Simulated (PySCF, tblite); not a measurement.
# 1-bromo-1-chloroethene (C2H2BrCl): isotopologues and vibrational averages

Aim: rotational constants, zero-point energies and shieldings of isotopologues of 1-bromo-1-chloroethene (C2H2BrCl) (`C=C(Cl)Br`).

Computed with tblite 0.8.0 (tight binding) and PySCF 2.14.0 (DFT, with response routines of our own); each step states its level. Atoms count from 0 throughout.

## 1. The starting structure

6 atoms, charge 0, multiplicity 1; geometry from: force field or distance geometry start.

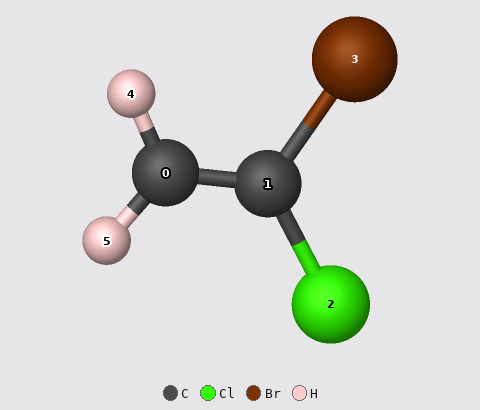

The starting geometry (carbon dark grey, chlorine green, bromine brown, hydrogen pink), atoms numbered.

## 2. GFN2-xTB relaxation, lowest of a short conformer search

Job settings and geometry (Å):

```
{"job": {"xc": "GFN2-xTB", "basis": "xTB", "kind": "relax"}, "charge": 0, "multiplicity": 1}
C     -0.718800    -0.158600    -0.183800
C      0.494300     0.176000     0.066900
Cl     1.073300     1.816900     0.078100
Br     1.710500    -1.198500     0.515000
H     -1.025100    -1.199000    -0.110000
H     -1.521800     0.571100    -0.452500
```

Launch:

```bash
> OMP_NUM_THREADS=1 python ens_run.py task.json out
```

One launch serves the whole session.

Standard output:

```text
step      E/eV     max force
  0    -378.05568    3.467
  1    -378.08469    2.427
  2    -378.13786    0.525
  3    -378.14371    0.293
  4    -378.14922    0.298
  5    -378.15564    0.403
  6    -378.16053    0.323
  7    -378.16330    0.153
  8    -378.16418    0.071
  9    -378.16459    0.078
 10    -378.16507    0.074
 11    -378.16559    0.080
 12    -378.16596    0.064
 13    -378.16613    0.042
 14    -378.16623    0.035
 15    -378.16633    0.046
 16    -378.16640    0.032
 17    -378.16642    0.011
 18    -378.16642    0.005
 19    -378.16642    0.006
 20    -378.16643    0.006
 21    -378.16643    0.003
```

Gain 0.111 eV; displacement 0.06 Å root mean square.

## 3. Tight optimisation and Hessian

Job settings and geometry (Å):

```
{"job": {"xc": "PBE0", "basis": "pcSseg-1", "grid": 2, "temperatures": [350, 500], "kind": "geom"}, "charge": 0, "multiplicity": 1}
C     -0.763717    -0.167123    -0.181782
C      0.486169     0.161588     0.085624
Cl     1.081086     1.774301     0.063588
Br     1.786498    -1.149587     0.534093
H     -1.084515    -1.192993    -0.153457
H     -1.493030     0.581775    -0.434363
```

Standard output:

```text
step   0  E = -84651.6010204 eV  max force = 0.38125
step   1  E = -84651.6100056 eV  max force = 0.16513
step   2  E = -84651.6106538 eV  max force = 0.01663
step   3  E = -84651.6106654 eV  max force = 0.00155
step   4  E = -84651.6106655 eV  max force = 0.00024
step   5  E = -84651.6106655 eV  max force = 0.00024
harmonic wavenumbers (cm-1): 249.4 352.1 458.2 547.9 692.5 769.7 899.8 1089.5 1388.7 1680.1 3182.0 3283.0
```

Wall time 3.7 min (1 thread of Arm Neoverse V1, shared host); peak memory 0.62 GiB.

## 4. Displacements along the modes, parent

Job settings and geometry (Å):

```
{"job": {"xc": "PBE0", "basis": "pcSseg-1", "grid": 2, "temperatures": [350, 500], "kind": "vib", "mass_numbers": [12, 12, 35, 79, 1, 1]}, "charge": 0, "multiplicity": 1}
C     -0.764667    -0.170459    -0.181590
C      0.491075     0.147875     0.088341
Cl     1.071087     1.775100     0.061027
Br     1.786641    -1.141924     0.533310
H     -1.087805    -1.206112    -0.152984
H     -1.483841     0.603481    -0.434403
```

Standard output:

```text
mode    cm-1    km/mol   phi_rrr   E(+)/cm-1  E(-)/cm-1
  1    249.42     0.01      20.8      45.65      44.18
  2    352.08     0.09      15.5      64.18      63.26
  3    458.24     9.69       0.5      82.71      82.60
  4    547.89    12.01      72.9     101.34      96.02
  5    692.47     0.00       1.3     128.41     128.76
  6    769.66    82.29    -101.7     135.38     142.63
  7    899.78    52.10       0.4     164.65     164.59
  8   1089.49   103.89       4.6     196.66     196.36
  9   1388.73     0.34     -58.5     248.16     252.36
 10   1680.06    71.75     435.1     318.65     287.40
 11   3181.96     4.74   -1313.1     528.10     622.48
 12   3282.95     1.80    -246.9     584.90     602.78
```

Wall time 3.3 min (1 thread of Arm Neoverse V1, shared host); peak memory 0.59 GiB.

## 5. Displacements along the modes, 13C at atom 0

Job settings and geometry (Å):

```
{"job": {"xc": "PBE0", "basis": "pcSseg-1", "grid": 2, "temperatures": [350, 500], "kind": "vib", "mass_numbers": [13, 12, 35, 79, 1, 1]}, "charge": 0, "multiplicity": 1}
C     -0.764667    -0.170459    -0.181590
C      0.491075     0.147875     0.088341
Cl     1.071087     1.775100     0.061027
Br     1.786641    -1.141924     0.533310
H     -1.087805    -1.206112    -0.152984
H     -1.483841     0.603481    -0.434403
```

Standard output:

```text
mode    cm-1    km/mol   phi_rrr   E(+)/cm-1  E(-)/cm-1
  1    248.70     0.01      20.7      45.52      44.05
  2    345.93     0.09     -15.0      62.14      63.02
  3    457.23     9.41       0.5      82.52      82.41
  4    541.07    11.43      71.3     100.06      94.84
  5    692.46     0.00      -1.2     128.76     128.41
  6    767.62    80.63      96.8     142.11     135.21
  7    891.21    52.09       0.4     163.12     163.05
  8   1081.73   105.20       4.9     195.28     194.94
  9   1388.69     0.38     -59.2     248.13     252.38
 10   1651.12    71.27    -423.1     282.60     312.98
 11   3175.51     4.28   -1313.5     526.93     621.35
 12   3269.19     1.62    -262.5     581.84     600.85
```

Wall time 3.2 min (1 thread of Arm Neoverse V1, shared host); peak memory 0.67 GiB.

## 6. Displacements along the modes, 2H at atom 4

Job settings and geometry (Å):

```
{"job": {"xc": "PBE0", "basis": "pcSseg-1", "grid": 2, "temperatures": [350, 500], "kind": "vib", "mass_numbers": [12, 12, 35, 79, 2, 1]}, "charge": 0, "multiplicity": 1}
C     -0.764667    -0.170459    -0.181590
C      0.491075     0.147875     0.088341
Cl     1.071087     1.775100     0.061027
Br     1.786641    -1.141924     0.533310
H     -1.087805    -1.206112    -0.152984
H     -1.483841     0.603481    -0.434403
```

Standard output:

```text
mode    cm-1    km/mol   phi_rrr   E(+)/cm-1  E(-)/cm-1
  1    248.31     0.01     -20.4      43.99      45.44
  2    325.90     0.17     -14.6      58.60      59.45
  3    449.57    10.57      -0.6      81.03      81.08
  4    545.32    11.78     -71.5      95.60     100.82
  5    557.72     0.24      -1.0     102.98     102.68
  6    707.53    43.19     -51.4     125.92     129.59
  7    844.45    37.89      -0.3     155.93     155.74
  8    991.52   132.31     -25.9     177.72     179.52
  9   1267.23    10.03      -6.9     228.76     229.23
 10   1654.26    65.64     436.5     314.05     282.70
 11   2388.72     6.83   -1174.9     390.49     474.98
 12   3230.23     2.58    1940.0     656.49     517.38
```

Wall time 3.2 min (1 thread of Arm Neoverse V1, shared host); peak memory 0.62 GiB.

## 7. Displacements along the modes, 2H at atom 4, 2H at atom 5

Job settings and geometry (Å):

```
{"job": {"xc": "PBE0", "basis": "pcSseg-1", "grid": 2, "temperatures": [350, 500], "kind": "vib", "mass_numbers": [12, 12, 35, 79, 2, 2]}, "charge": 0, "multiplicity": 1}
C     -0.764667    -0.170459    -0.181590
C      0.491075     0.147875     0.088341
Cl     1.071087     1.775100     0.061027
Br     1.786641    -1.141924     0.533310
H     -1.087805    -1.206112    -0.152984
H     -1.483841     0.603481    -0.434403
```

Standard output:

```text
mode    cm-1    km/mol   phi_rrr   E(+)/cm-1  E(-)/cm-1
  1    247.93     0.01      20.4      45.37      43.92
  2    309.59     0.21      -8.7      55.88      56.32
  3    436.76    10.91       0.5      78.93      78.76
  4    494.62     0.52      -0.9      90.93      90.66
  5    522.57    11.13      72.3      96.77      91.50
  6    684.94    30.44     -79.8     120.73     126.46
  7    722.06    22.42      -0.0     131.05     131.08
  8    975.00   151.02     -20.6     174.90     176.31
  9   1027.11     2.62     -48.0     183.36     186.79
 10   1630.17    60.13     419.8     309.08     278.93
 11   2328.34    10.64     727.1     446.40     394.10
 12   2448.52     2.52     102.2     446.04     438.57
```

It took 3.2 min on 1 thread of Arm Neoverse V1, shared host; peak memory 0.6 GiB.

## 8. Displacements along the modes, 2H at atom 5

Job settings and geometry (Å):

```
{"job": {"xc": "PBE0", "basis": "pcSseg-1", "grid": 2, "temperatures": [350, 500], "kind": "vib", "mass_numbers": [12, 12, 35, 79, 1, 2]}, "charge": 0, "multiplicity": 1}
C     -0.764667    -0.170459    -0.181590
C      0.491075     0.147875     0.088341
Cl     1.071087     1.775100     0.061027
Br     1.786641    -1.141924     0.533310
H     -1.087805    -1.206112    -0.152984
H     -1.483841     0.603481    -0.434403
```

Standard output:

```text
mode    cm-1    km/mol   phi_rrr   E(+)/cm-1  E(-)/cm-1
  1    248.96     0.02     -20.7      44.10      45.56
  2    331.09     0.15       8.0      60.16      59.79
  3    437.28    10.41       0.4      79.08      78.90
  4    523.61    11.20     -73.8      91.64      97.02
  5    572.39     0.07       0.6     104.65     104.95
  6    730.79    45.89    -116.3     127.78     136.12
  7    843.08    36.39      -1.3     155.72     155.68
  8    983.10   128.41       8.2     177.36     176.83
  9   1269.61    11.85       2.5     229.46     229.34
 10   1654.05    65.60     436.9     314.03     282.65
 11   2379.45     6.59   -1176.0     388.92     473.32
 12   3242.04     3.56   -1940.5     519.29     658.68
```

Run time: 3.2 min. Hardware: 1 thread of Arm Neoverse V1, shared host; peak memory 0.62 GiB.

## 9. Displacements along the modes, 13C at atom 1

Job settings and geometry (Å):

```
{"job": {"xc": "PBE0", "basis": "pcSseg-1", "grid": 2, "temperatures": [350, 500], "kind": "vib", "mass_numbers": [12, 13, 35, 79, 1, 1]}, "charge": 0, "multiplicity": 1}
C     -0.764667    -0.170459    -0.181590
C      0.491075     0.147875     0.088341
Cl     1.071087     1.775100     0.061027
Br     1.786641    -1.141924     0.533310
H     -1.087805    -1.206112    -0.152984
H     -1.483841     0.603481    -0.434403
```

Standard output:

```text
mode    cm-1    km/mol   phi_rrr   E(+)/cm-1  E(-)/cm-1
  1    248.62     0.01     -20.7      44.04      45.51
  2    351.74     0.10      15.6      64.12      63.20
  3    443.50     9.04       0.5      80.05      79.95
  4    541.68    12.26      73.3     100.25      94.88
  5    692.38     0.00      -1.2     128.75     128.40
  6    754.15    83.90     109.2     140.05     132.26
  7    899.07    52.57       0.4     164.55     164.48
  8   1075.73    89.66       2.9     194.20     194.01
  9   1381.07     0.07     -47.4     247.15     250.55
 10   1650.43    68.14     405.6     312.20     283.07
 11   3181.85     4.65   -1313.4     528.07     622.48
 12   3282.95     1.82    -246.6     584.90     602.77
```

Wall time 3.2 min (1 thread of Arm Neoverse V1, shared host); peak memory 0.62 GiB.

## 10. Displacements along the modes, 13C at atom 0, 81Br at atom 3

Job settings and geometry (Å):

```
{"job": {"xc": "PBE0", "basis": "pcSseg-1", "grid": 2, "temperatures": [350, 500], "kind": "vib", "mass_numbers": [13, 12, 35, 81, 1, 1]}, "charge": 0, "multiplicity": 1}
C     -0.764667    -0.170459    -0.181590
C      0.491075     0.147875     0.088341
Cl     1.071087     1.775100     0.061027
Br     1.786641    -1.141924     0.533310
H     -1.087805    -1.206112    -0.152984
H     -1.483841     0.603481    -0.434403
```

Standard output:

```text
mode    cm-1    km/mol   phi_rrr   E(+)/cm-1  E(-)/cm-1
  1    247.83     0.01      20.6      45.36      43.90
  2    345.25     0.08     -15.3      62.01      62.91
  3    457.17     9.41       0.5      82.51      82.40
  4    540.32    11.43      70.9      99.91      94.72
  5    692.45     0.00       1.2     128.41     128.76
  6    767.48    80.60      97.4     142.11     135.17
  7    891.21    52.09      -0.4     163.05     163.12
  8   1081.71   105.14      -5.0     194.94     195.28
  9   1388.69     0.38     -59.2     248.13     252.38
 10   1651.11    71.26     423.1     312.98     282.60
 11   3175.51     4.28   -1313.5     526.93     621.35
 12   3269.19     1.62    -262.5     581.84     600.85
```

It took 3.2 min on 1 thread of Arm Neoverse V1, shared host; peak memory 0.67 GiB.

## 11. Vibrational averages by isotopologue

Job settings and geometry (Å):

```
{"job": {"xc": "PBE0", "basis": "pcSseg-1", "grid": 2, "temperatures": [350, 500], "kind": "iso"}, "charge": 0, "multiplicity": 1}
C     -0.764667    -0.170459    -0.181590
C      0.491075     0.147875     0.088341
Cl     1.071087     1.775100     0.061027
Br     1.786641    -1.141924     0.533310
H     -1.087805    -1.206112    -0.152984
H     -1.483841     0.603481    -0.434403
```

Standard output:

```text
parent
  Be/MHz 6990.167 2104.958 1617.79
  B0/MHz 6948.547 2099.471 1610.948
  ZPE/cm-1 7296.4
  <sigma>(0 K)/ppm 53.563 32.599 562.769 1728.331 25.093 25.098
13C at atom 0
  Be/MHz 6673.854 2098.078 1596.258
  B0/MHz 6634.697 2092.577 1589.471
  ZPE/cm-1 7255.2
  <sigma>(0 K)/ppm 53.593 32.634 562.881 1728.583 25.096 25.101
2H at atom 4
  Be/MHz 6406.507 2104.927 1584.366
  B0/MHz 6370.857 2099.284 1577.636
  ZPE/cm-1 6605.4
  <sigma>(0 K)/ppm 53.849 32.671 563.993 1730.420 25.183 25.108
2H at atom 4, 2H at atom 5
  Be/MHz 6041.287 2072.756 1543.264
  B0/MHz 6010.055 2066.862 1536.661
  ZPE/cm-1 5913.8
  <sigma>(0 K)/ppm 54.126 32.717 564.931 1733.039 25.197 25.201
2H at atom 5
  Be/MHz 6549.848 2072.861 1574.554
  B0/MHz 6514.771 2067.065 1567.859
  ZPE/cm-1 6607.7
  <sigma>(0 K)/ppm 53.824 32.651 563.743 1730.976 25.104 25.187
13C at atom 1
  Be/MHz 6960.473 2101.349 1614.066
  B0/MHz 6919.561 2096.067 1607.382
  ZPE/cm-1 7251.6
  <sigma>(0 K)/ppm 53.597 32.638 563.066 1729.025 25.095 25.099
13C at atom 0, 81Br at atom 3
  Be/MHz 6669.778 2077.223 1583.927
  B0/MHz 6630.654 2071.778 1577.211
  ZPE/cm-1 7254.0
  <sigma>(0 K)/ppm 53.593 32.635 562.886 1728.638 25.096 25.101
```

Rotational constants (MHz) at equilibrium and in the ground state:

```
                 isotopologue                      Be                      B0  zero-point change (cm⁻¹)
                       parent  6990.2, 2105.0, 1617.8  6948.5, 2099.5, 1610.9                       0.0
                13C at atom 0  6673.9, 2098.1, 1596.3  6634.7, 2092.6, 1589.5                     -41.1
                 2H at atom 4  6406.5, 2104.9, 1584.4  6370.9, 2099.3, 1577.6                    -691.0
   2H at atom 4, 2H at atom 5  6041.3, 2072.8, 1543.3  6010.1, 2066.9, 1536.7                   -1382.6
                 2H at atom 5  6549.8, 2072.9, 1574.6  6514.8, 2067.1, 1567.9                    -688.6
                13C at atom 1  6960.5, 2101.3, 1614.1  6919.6, 2096.1, 1607.4                     -44.8
13C at atom 0, 81Br at atom 3  6669.8, 2077.2, 1583.9  6630.7, 2071.8, 1577.2                     -42.4
```

Shieldings of the first species (ppm): at equilibrium, the vibrational parts at 0 K, and the averages:

```
atom  equilibrium  anharmonic  harmonic      0 K    350 K    500 K
  C0        57.13       -0.47     -3.10    53.56    53.21    52.88
  C1        35.33       -1.27     -1.46    32.60    32.11    31.60
 Cl2       584.21       -6.16    -15.27   562.77   558.53   554.03
 Br3      1774.99      -14.66    -31.99  1728.33  1715.61  1703.56
  H4        25.55       -0.04     -0.42    25.09    25.08    25.06
  H5        25.56       -0.04     -0.42    25.10    25.08    25.06
```

Isotope effects on the shieldings at 0 K (ppb; positive means more shielded):

```
atom  13C at atom 0  2H at atom 4  2H at atom 4, 2H at atom 5  2H at atom 5  13C at atom 1  13C at atom 0, 81Br at atom 3
  C0             30           286                         563           260             33                             30
  C1             35            72                         118            52             40                             37
 Cl2            111          1224                        2162           974            297                            117
 Br3            252          2089                        4708          2645            694                            307
  H4              3            89                         103            10              2                              3
  H5              3            10                         103            89              2                              3
```

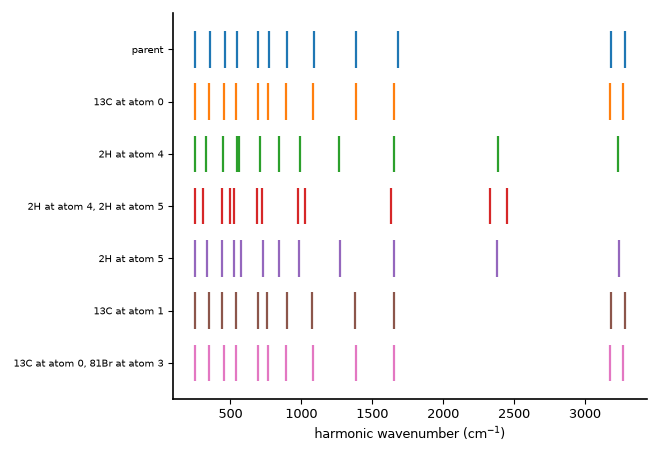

Harmonic wavenumbers of each isotopologue.

## 12. Results

```
                   quantity                       value
                point group                          Cs
    B0 of the first species  6948.5, 2099.5, 1610.9 MHz
          zero-point energy                   7296 cm⁻¹
zero-point change of σ(Br3)                  -46.66 ppm
```

What this shows: Zero-point motion changes the shielding of Br3 most, by -46.66 ppm. The largest secondary isotope effect is 4708 ppb on Br3, 3 bonds from the change (2H at atom 4, 2H at atom 5). The job flags a low mode; perturbation theory is less sure for low modes. Spin-orbit coupling is left out, which matters at and beside the heavy atoms.
